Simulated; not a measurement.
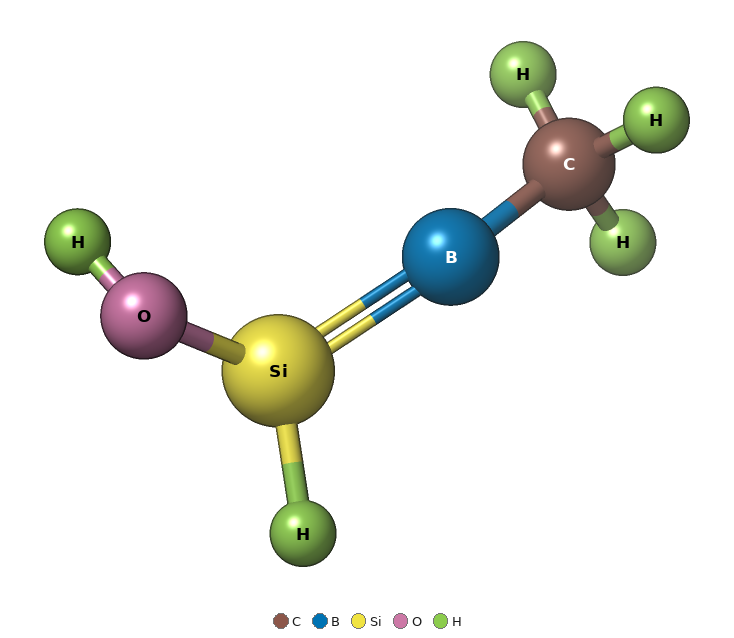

The picture shows a molecular structure as a ball-and-stick model. Double and triple bonds are drawn as two and three sticks.

The computed structure is the end point of a PBE0-D4/def2-TZVP optimisation. No frequency run is at hand to confirm it as a minimum.

Count the atoms of each element.

CH5BOSi, 9 atoms: 1 carbon, 5 hydrogen, 1 boron, 1 oxygen and 1 silicon.

Name functional groups in it.

Among them: Si–H bond, Si–O bond.

Which point group does it belong to?

C1.

The parts below concern this one geometry. Atoms keep their numbers from picture to picture.

Shape

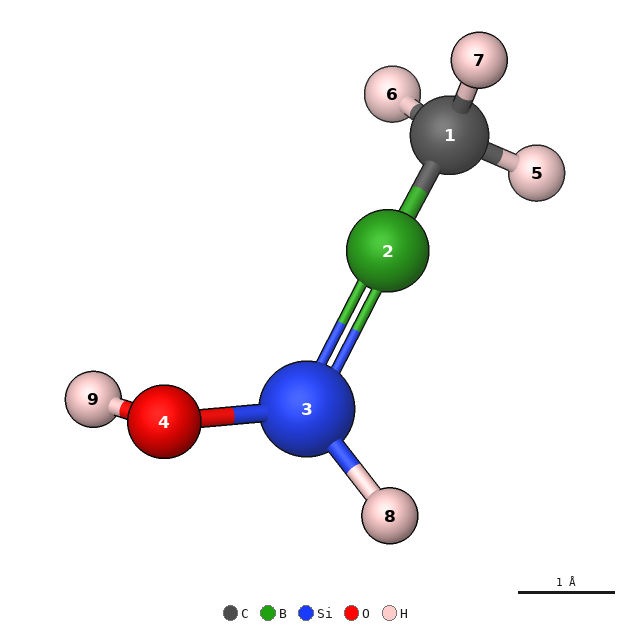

The atoms are numbered. No frequency run is at hand to confirm it as a minimum.

What are the angles B2–C1–H5, B2–C1–H6, B2–C1–H7, C1–B2–Si3, B2–Si3–O4, B2–Si3–H8, O4–Si3–H8, Si3–O4–H9?

```
    angle  degrees
 B2–C1–H5    104.7
 B2–C1–H6    113.7
 B2–C1–H7    114.7
C1–B2–Si3    158.6
B2–Si3–O4    120.8
B2–Si3–H8    115.2
O4–Si3–H8    109.8
Si3–O4–H9    115.3
```

Dipole moment

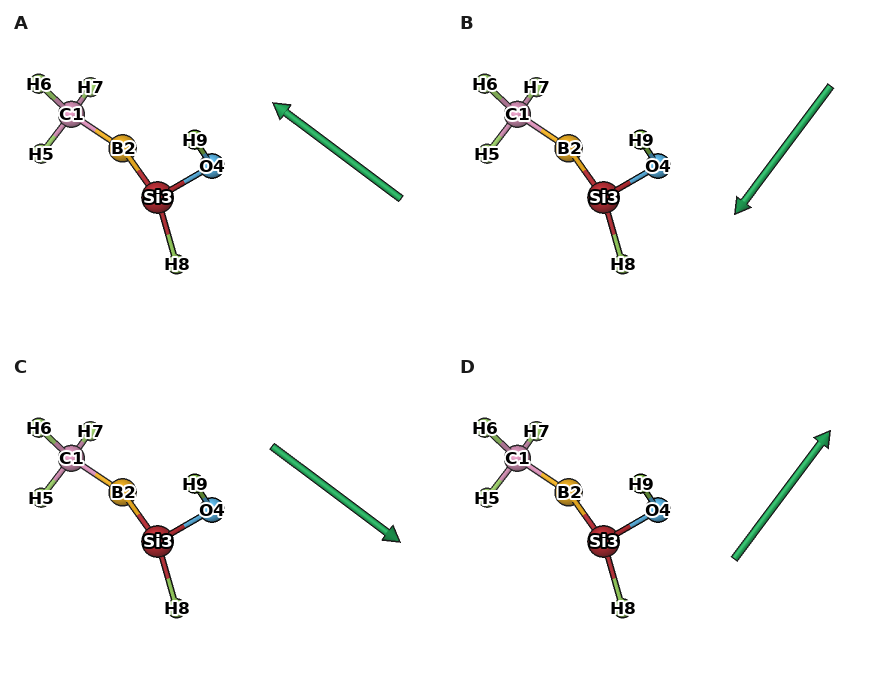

The same molecule four times, each with an arrow. No frequency run is at hand to confirm it as a minimum. Method: RKS PBE0-D4/def2-TZVP.

Which arrow points along the dipole moment, from the negative to the positive end?

A. The dipole moment is 2.48 D; it points from the side of H8 to the side of H6 (the outermost atoms at the two ends).

Electronic properties

No frequency run is at hand to confirm it as a minimum. Level of theory: RKS B3LYP-D4/def2-TZVPP.

Estimate the dispersion correction.

−25.4 kJ/mol.

Charges

The questions are on Mulliken charges. No frequency run is at hand to confirm it as a minimum. Properties computed with RKS PBE0-D4/def2-TZVP.

Which atom carries the highest charge (most positive or least negative)?

H9 (0.33 e).

And the lowest?

O4 (−0.52 e).

Give the Mulliken charges atom by atom.

| atom | value (e) |
| --- | --- |
| C1 | −0.38 |
| B2 | −0.02 |
| Si3 | 0.10 |
| O4 | −0.52 |
| H5 | 0.17 |
| H6 | 0.16 |
| H7 | 0.16 |
| H8 | 0.00 |
| H9 | 0.33 |

Mulliken values depend strongly on the basis set and can even reverse the polarity of a bond.

Wall times with 9 atoms in the input: B3LYP-D4/def2-TZVPP, 2 s; PBE0-D4/def2-TZVP relaxation, 54 s. They ran on 2 threads of Intel Xeon Platinum 8488C. Launch command: `dft run in.yaml --threads 2 --pin off --events-out ev --progress --plain --max-ram 4352MiB`. This isn't a like-for-like benchmark. The hosts were shared with other jobs. The program was a development build.
